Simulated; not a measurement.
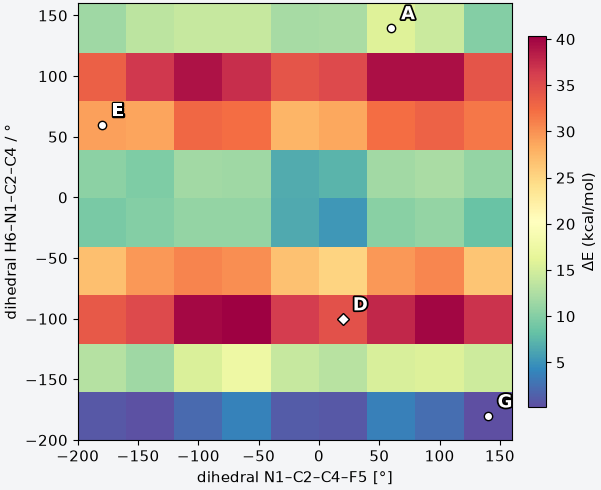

C₂H₃BrFN, SMILES N=C(Br)CF. 
- First axis: dihedral N1–C2–C4–F5. Second axis: dihedral H6–N1–C2–C4.
- Nothing is relaxed (all other coordinates rigid).
- The grid has 9 × 9 points.
- Points are written as (first, second).
- Energies: kcal/mol, counted from the relaxed molecule at the same level.
- Energies and slopes of some neighbouring points disagree (a jump in structure or state, or too coarse a mesh). The dihedral twists a double bond; near 90° a spin-restricted reference is unreliable.
- Method: RKS PBE0-D4/def2-SVP.

The picture shows one coloured cell a grid point, lettered points.

> Is D the lowest point of the computed grid?

No. D lies 34.5 kcal/mol above the lowest grid point, which is at (140°, −180°).

> Rank the lettered points by energy, lowest first.

G (0.15 kcal/mol), A (15.8 kcal/mol), E (29.1 kcal/mol), D (34.7 kcal/mol).

The run behind this (8 atoms in its input) took 9.8 min of wall time on one thread of Intel Xeon Platinum 8375C (Ice Lake). The host was shared with other jobs. The program was a development build.
